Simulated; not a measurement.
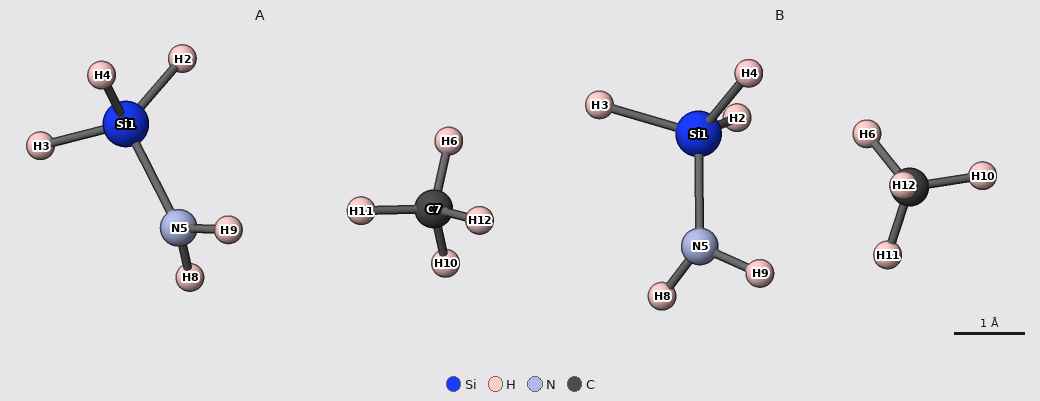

Two geometries of CH9NSi, drawn at one scale. One is the start of a relaxation, the other its converged end. A ball-and-stick model, seen at a tilt.

Level of theory: UKS B3LYP/def2-SVP. Set-up: collinear spin; force threshold 0.03 eV/Å; at most 50 steps.

**Which of the two is the end point?**

Structure A is the relaxed one. The run was meant to prepare an end point of a later path (reaction) calculation, from a guessed geometry; whether the relaxed structure still is that end point isn't judged here. The atom that moves furthest after the best rigid fit is H4 (1.90 Å). Largest moves by element: H 1.90 Å, Si 0.80 Å, C 0.74 Å, N 0.27 Å. Among the contacts that change: Si1–H2 1.449 → 1.500 Å, H6–C7 1.083 → 1.099 Å, Si1–N5 1.734 → 1.738 Å. The energy falls by 0.272 eV in 32 accepted moves (35 points after the start). Largest force component: 0.92 eV/Å at the start, 0.022 eV/Å at the end. The line search rejected the trial steps at points 3, 5, 19 of the run, counted from 0. The forces were under the threshold at step 6 (counted from 0), but the run went on from there.

Run time: the B3LYP/def2-SVP relaxation behind this (12 atoms in its input) took 53 s of wall time on 2 threads of AMD EPYC 9R14 (Zen 4), with a peak memory of 0.25 GiB. Command: `dft run input.yaml --threads 2 --pin off --max-ram 3072MiB --backend cpu --events-out ev --progress --plain --runs-dir out`. The host was shared, and the program was a development build.
